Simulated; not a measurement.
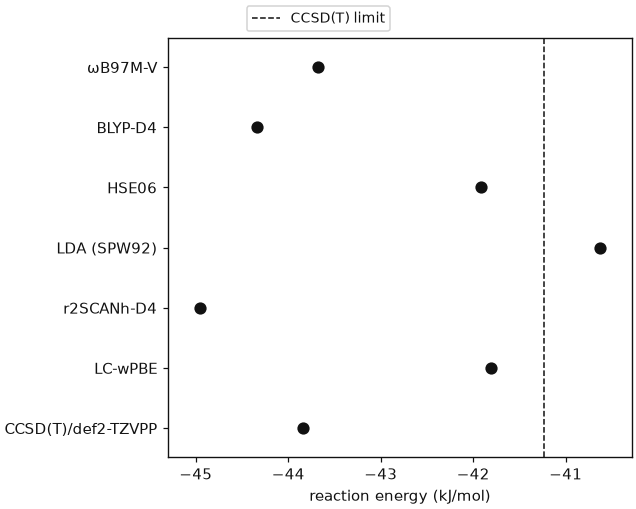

Electronic reaction energy of SiNH₃BrCl (N[SiH](Cl)Br) + H₂O (O) → SiH₂OBrCl (O[SiH](Cl)Br) + NH₃ (N) (SMILES in brackets) at several levels (functionals in def2-TZVPP unless a basis is named), isolated molecules at PBE0-D4 triple-zeta geometries, minima by their frequencies, no zero-point or thermal terms. The line is frozen-core CCSD(T) at the basis limit (MP2 extrapolated from triple and quadruple zeta, plus CCSD(T) less MP2 in a smaller set). No dispersion term is added to HSE06 and LC-wPBE. The distance of CCSD(T)/def2-TZVPP to the limit includes basis error.

What do zero-point energy and temperature add?

Answer. Zero-point change 3.1 kJ/mol; at 298.15 K and 1 bar the CCSD(T) limit plus thermal terms gives an enthalpy of reaction of −39.3 and a free energy of −38.0 kJ/mol (harmonic PBE0-D4 modes, ideal gas).

What range do the values span, the line included?

Answer. From −45.0 kJ/mol (r2SCANh-D4) to −40.6 kJ/mol (LDA (SPW92)).

Known limits of this run: no scalar relativity up to krypton; outer-core shells are correlated without core-valence functions, which makes the correlated values less sure.
